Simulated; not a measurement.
## Run report: InClF, geometry relaxation

InClF, multiplicity 2, computed with r2SCAN/def2-SVP, UKS, core potentials def2-SVP.

Figures and captions count atoms from 1; the log counts them from 0 in places.

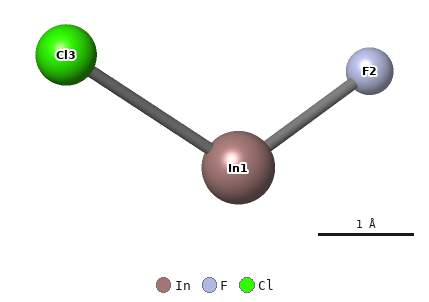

**Figure 1.** The starting structure (ball-and-stick view, seen at a tilt; atoms are numbered from 1 in the order of the input). Sticks mark near contacts. Bond lengths as drawn: Cl–In 2.28 Å and F–In 1.92 Å.

## Input
```yaml
crystal:
  periodic: [false, false, false]
  atoms:
    - {symbol: In, position_ang: [0.330400, -0.389600, -0.376400]}
    - {symbol: F, position_ang: [0.434400, -2.280900, -0.039700]}
    - {symbol: Cl, position_ang: [1.459700, 0.361000, -2.209100]}
basis:
  gaussian: {orbitals: def2-SVP}
magnetization: {spin_polarized: true, initial_magnetization: 1}
hamiltonian: {xc: {name: r2SCAN}}
relax: {}
```

Hardware: 1 thread of Intel Xeon @ 2.50GHz (Skylake/Cascade Lake), 128 GiB of memory available, shared host.

Command:
```bash
dft run molecule.yaml --threads 1 --pin off --max-ram 3480MiB --events-out events.jsonl --progress --plain --runs-dir runs
```

## Output
```
The last accepted step is kept in runs//last_step.txt (removed where the run ends without a failure and the disk answers)
Functional definition: r2SCAN
  name "r2SCAN"
  parameter k0 = 0.174
  parameter k1 = 0.065
  parameter a1 = 4.9479
  exchange = r2scan_x(k0 = k0, k1 = k1, a1 = a1)
  correlation = r2scan_c
659 factors; their error is unknown
mean field evaluation 1: about -20405.3152 eV, gradient 3.0e1 eV
mean field evaluation 2: about -20328.6585 eV, gradient 1.4e2 eV
mean field evaluation 4: about -20408.1109 eV, gradient 1.0e1 eV
mean field evaluation 8: about -20408.6431 eV, gradient 1.1e-1 eV
mean field evaluation 16: about -20408.6431 eV, gradient 2.7e-5 eV
mean field -20408.64312166 eV, -750.0038012457 hartree, gradient 2.7e-5 eV, S^2 0.753594; 0 other end points of the search recorded, 0 dependent functions left out
the calculation of the forces begins
reference -20408.64313968 eV, -750.0038019081 hartree; 24, 23 occupied and 34, 35 virtual orbitals, 659 factors
relax step   1: F+E_penalty+E_count = -20408.64312166 eV  Δ(F+E_penalty+E_count) = +0.000e0 eV  max|allowed force component| = 1.192e0 eV/Å  Δτ_max = 0.0000 Å  (31 SCF iters, accepted)
these checks for a lower state are left out or cut short: starts, cluster_reference, orbital_swaps, neighbouring_geometries, increment
659 factors; their error is unknown
mean field -20408.74137122 eV, -750.0074118507 hartree, gradient 1.0e-5 eV, S^2 0.754172; 0 other end points of the search recorded, 0 dependent functions left out
the calculation of the forces begins
reference -20408.74138913 eV, -750.0074125088 hartree; 24, 23 occupied and 34, 35 virtual orbitals, 659 factors
relax step   2: F+E_penalty+E_count = -20408.74137122 eV  Δ(F+E_penalty+E_count) = -9.825e-2 eV  max|allowed force component| = 1.520e-1 eV/Å  Δτ_max = 0.0741 Å  (34 SCF iters, accepted)
these checks for a lower state are left out or cut short: starts, cluster_reference, orbital_swaps, neighbouring_geometries, increment
659 factors; their error is unknown
mean field evaluation 32: about -20408.7421 eV, gradient 2.1e-5 eV
mean field -20408.74207404 eV, -750.0074376789 hartree, gradient 2.1e-5 eV, S^2 0.754208; 0 other end points of the search recorded, 0 dependent functions left out
the calculation of the forces begins
reference -20408.74209194 eV, -750.0074383366 hartree; 24, 23 occupied and 34, 35 virtual orbitals, 659 factors
relax step   3: F+E_penalty+E_count = -20408.74207404 eV  Δ(F+E_penalty+E_count) = -7.028e-4 eV  max|allowed force component| = 1.327e-2 eV/Å  Δτ_max = 0.0088 Å  (35 SCF iters, accepted)
these checks for a lower state are left out or cut short: starts, cluster_reference, orbital_swaps, neighbouring_geometries, increment
659 factors; their error is unknown
mean field -20408.74208863 eV, -750.0074382149 hartree, gradient 1.9e-5 eV, S^2 0.754211; 0 other end points of the search recorded, 0 dependent functions left out
the calculation of the forces begins
reference -20408.74210653 eV, -750.0074388726 hartree; 24, 23 occupied and 34, 35 virtual orbitals, 659 factors
relax step   4: F+E_penalty+E_count = -20408.74208863 eV  Δ(F+E_penalty+E_count) = -1.459e-5 eV  max|allowed force component| = 7.248e-3 eV/Å  Δτ_max = 0.0023 Å  (27 SCF iters, accepted)
```

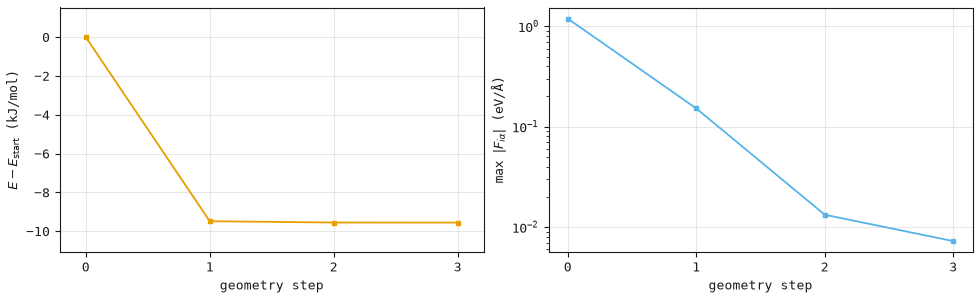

**Figure 2.** Progress of the relaxation, step by step (the first geometry is step 0 here and step 1 in the log).

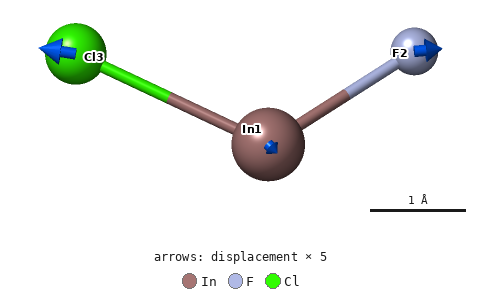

**Figure 3.** The starting structure with the displacements as blue arrows, magnified 5 times (ball-and-stick view, seen at a tilt). The two geometries are laid on each other by the best rigid fit. The energy falls by 9.55 kJ/mol in 3 geometry steps. Largest force component: 1.2 eV/Å at the start, 0.0072 eV/Å at the end. Cl3 moves most after the best rigid fit: 0.080 Å. By element the largest moves are Cl 0.080 Å, F 0.061 Å, In 0.029 Å. Distances before and after: In1–Cl3 2.280 → 2.383 Å, In1–F2 1.924 → 1.974 Å. (Atoms are counted from 1 in the order of the input.)

```
659 factors; their error is unknown
mean field -20408.74208863 eV, -750.0074382149 hartree, gradient 1.9e-5 eV, S^2 0.754211; 1 other end points of the search recorded, 0 dependent functions left out
the calculation of the forces begins
reference -20408.74210653 eV, -750.0074388726 hartree; 24, 23 occupied and 34, 35 virtual orbitals, 659 factors
Total energy: -20408.74210653 eV, -750.0074388726 hartree
Atom 0 at     0.314176    -0.389178    -0.352960 Å, force    -0.003471    -0.007248     0.006907 eV/Å
Atom 1 at     0.420169    -2.329553    -0.006499 Å, force    -0.000628     0.003767    -0.000060 eV/Å
Atom 2 at     1.490155     0.409231    -2.265741 Å, force     0.004099     0.003480    -0.006848 eV/Å
Dipole moment:    -0.294063     0.388724     0.326600 e Å
```

## Trajectory as extended XYZ (Å, eV, eV/Å), 4 frames, from step=1 to step=4
```
3
Properties=species:S:1:pos:R:3:forces:R:3 step=1 energy=-20408.64312
In    0.3304   -0.3896   -0.3764   -0.7990   0.6508   0.9920
F     0.4344   -2.2809   -0.0397    0.0639  -1.1371   0.2004
Cl    1.4597    0.3610   -2.2091    0.7351   0.4863  -1.1924
3
Properties=species:S:1:pos:R:3:forces:R:3 step=2 energy=-20408.74137
In    0.3106   -0.3886   -0.3479    0.0008   0.1447  -0.0385
F     0.4242   -2.3226   -0.0141    0.0030  -0.1520   0.0349
Cl    1.4898    0.4017   -2.2632   -0.0038   0.0073   0.0036
3
Properties=species:S:1:pos:R:3:forces:R:3 step=3 energy=-20408.74207
In    0.3130   -0.3886   -0.3515    0.0032   0.0112  -0.0075
F     0.4212   -2.3285   -0.0082   -0.0013  -0.0133   0.0053
Cl    1.4903    0.4076   -2.2655   -0.0019   0.0021   0.0022
3
Properties=species:S:1:pos:R:3:forces:R:3 step=4 energy=-20408.74209
In    0.3142   -0.3892   -0.3530   -0.0035  -0.0072   0.0069
F     0.4202   -2.3296   -0.0065   -0.0006   0.0038  -0.0001
Cl    1.4902    0.4092   -2.2657    0.0041   0.0035  -0.0068
```

## Summary

| quantity | value |
| --- | --- |
| outcome | converged |
| total energy | −750.007439 hartree |
| basis functions | 58 |
| largest force | 0.011 eV/Å |
| ⟨S²⟩ | 0.754 |
| SCF solution under orbital rotations | stable |
| dipole moment | 2.82 D |
| wall time | 21 s |
| peak memory | 0.18 GiB |
